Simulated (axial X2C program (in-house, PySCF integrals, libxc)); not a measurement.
**Relativistic diatomic calculation, with input and output: ReSe**

- system: ReSe, single determinant with Ω = 5/2.
- method: B97-3, two-component X2C with atomic mean-field Coulomb and Gaunt terms, Re dyall-cv3z, Se dyall-cv3z (cores contracted) (axial X2C program (in-house, PySCF integrals, libxc))

Input file:
```
{"zs": [75, 34], "q": 0, "bas": ["dyall-cv3z", "dyall-cv3z"], "levels": ["PBE0", "HF", "B97-3"], "cc": true, "r0": 2.26, "thr": -2.0, "nmax": 90, "npts": 10, "nst": 2, "ntry": 6}
```

The line is the task of a batch: nuclear charges, charge, bases, the levels to run, a first guess of the distance and further settings. This report covers B97-3 with spin-orbit coupling. The log is that of the reference distance 2.257 Å.

The run was one of a batch that the task file lists, launched with:
```bash
python <driver script> task.json out
```

The program's output:
```
two-component X2C + atomic mean field  B97-3
basis functions 287  fitting functions 1481  grid points 5805
iter        total energy     max residual
   1     -19121.550921203     9.10e-02
   2     -19121.547475690     9.85e-03
   3     -19121.540402295     2.41e-02
   4     -19121.555395362     4.19e-03
   5     -19121.555934110     2.86e-03
   6     -19121.556156099     5.48e-04
   7     -19121.556173241     2.08e-04
   8     -19121.556182518     1.74e-04
   9     -19121.556186293     1.11e-04
  10     -19121.556188481     6.68e-05
  11     -19121.556189145     3.01e-05
  12     -19121.556189295     1.24e-05
  13     -19121.556189324     6.11e-06
  14     -19121.556189331     2.69e-06
  15     -19121.556189333     1.18e-06
  16     -19121.556189333     3.22e-07
converged
one-electron -27456.72311306  Coulomb 8177.57760239  exact exchange -112.59581144  xc functional -312.10289584  nuclear repulsion 597.87411956  atomic mean-field constant -15.58609094
```

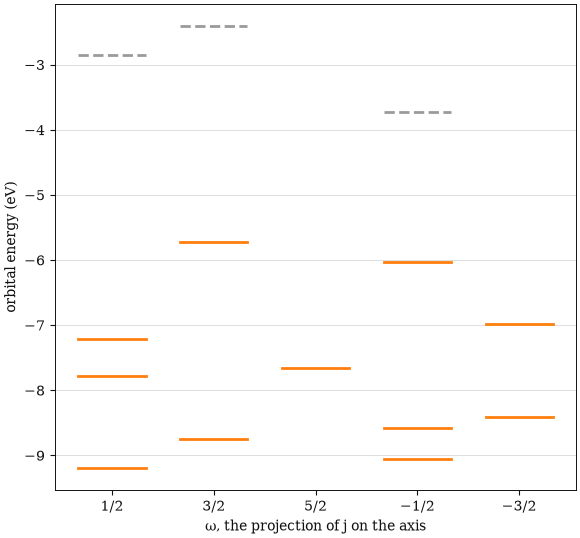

Figure 1. Orbital energies near the frontier at 2.26 Å, filled (solid) and empty (dashed). The highest filled spinor (3/2; 51 % Se p, 28 % Re d) lies at −5.72 eV, the lowest empty one (−1/2; 57 % Re s, 22 % Re d) at −3.73 eV.

Outcome:

- outcome: not converged in a step after the SCF shown
- hardware: 1 thread of Intel Xeon (Sapphire Rapids), 10 GiB of memory available, shared host
- wall time: 11 s

What went wrong:

The SCF whose log is shown converged, but a later step did not. The run therefore gave no full result.
